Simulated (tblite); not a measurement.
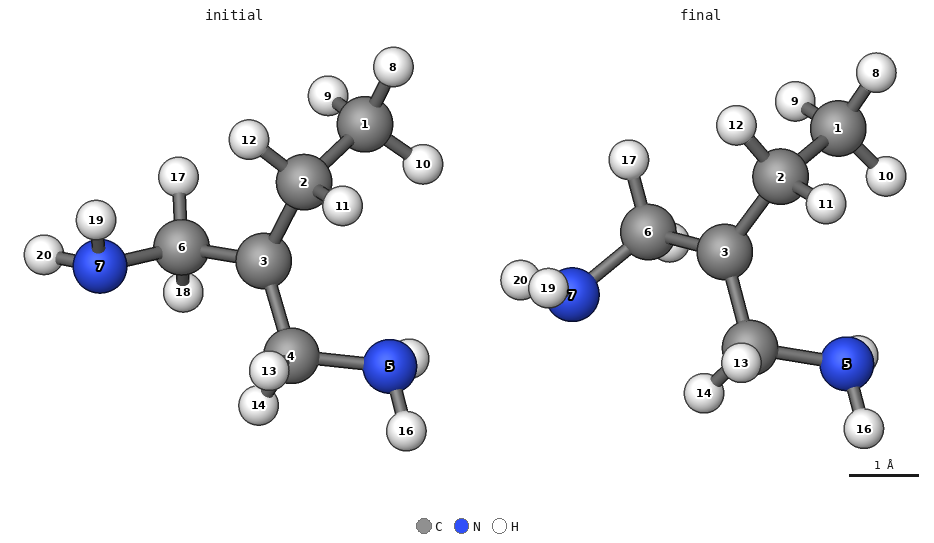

The structure of C₅H₁₃N₂ (multiplicity 2) before (left) and after (right) a relaxation, at one scale.

A ball-and-stick model, seen at a tilt.

Theory: tblite 0.8.0, GFN2-xTB geometry optimisation, gas phase. 

Q: Summarise the run.

A: Over 142 geometry steps the energy falls by 3.34 kcal/mol. The largest move after the best rigid fit is that of an H atom, 1.05 Å. Largest moves by element: H 1.05 Å, N 0.60 Å, C 0.30 Å. Among the contacts that change: C–C 1.511 → 1.485 Å, C–H 1.075 → 1.100 Å, C–H 1.107 → 1.086 Å, C–C 1.523 → 1.538 Å. Bond angles that change, for instance: N–C–H 108.5° → 113.6°, N–C–H 109.5° → 105.7°, N–C–H 109.4° → 113.1°. Groups turn about C–C by about 40°. Cost: 0.84 s on 1 thread of Arm Neoverse V1, on a shared host.
